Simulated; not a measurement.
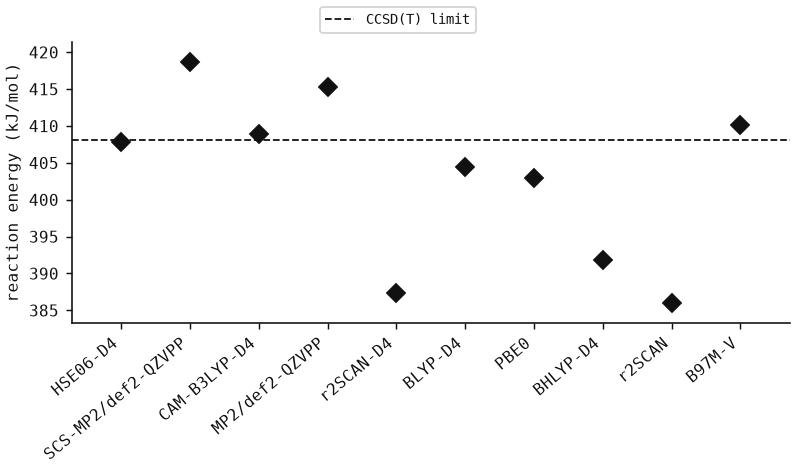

Electronic reaction energy of C₂H₇N (CNC) → CH₂ ([CH2]) [triplet] + CH₅N (CN) (SMILES in brackets) at several levels (functionals in def2-TZVPP unless a basis is named), isolated molecules at PBE0-D4 triple-zeta geometries, minima by their frequencies, no zero-point or thermal terms. The line is frozen-core CCSD(T) at the basis limit (MP2 extrapolated from triple and quadruple zeta, plus CCSD(T) less MP2 in a smaller set). No dispersion term is added to PBE0 and r2SCAN. The distance of SCS-MP2/def2-QZVPP and MP2/def2-QZVPP to the limit includes basis error. The limit lies 9.7 kJ/mol from CCSD(T)/def2-TZVPP, so the line itself is uncertain by a part of that.

Which level comes closest to the line (CCSD(T) limit), and which misses most?

Answer. Closest HSE06-D4 (407.9 kJ/mol), against 408.0 kJ/mol; farthest r2SCAN (385.9 kJ/mol).

What do zero-point energy and temperature add?

Answer. Zero-point change −29.0 kJ/mol; at 298.15 K and 1 bar the CCSD(T) limit plus thermal terms gives an enthalpy of reaction of 386.5 and a free energy of 337.5 kJ/mol (harmonic PBE0-D4 modes, ideal gas).

Note: other spin states of the triplet species weren't compared here.
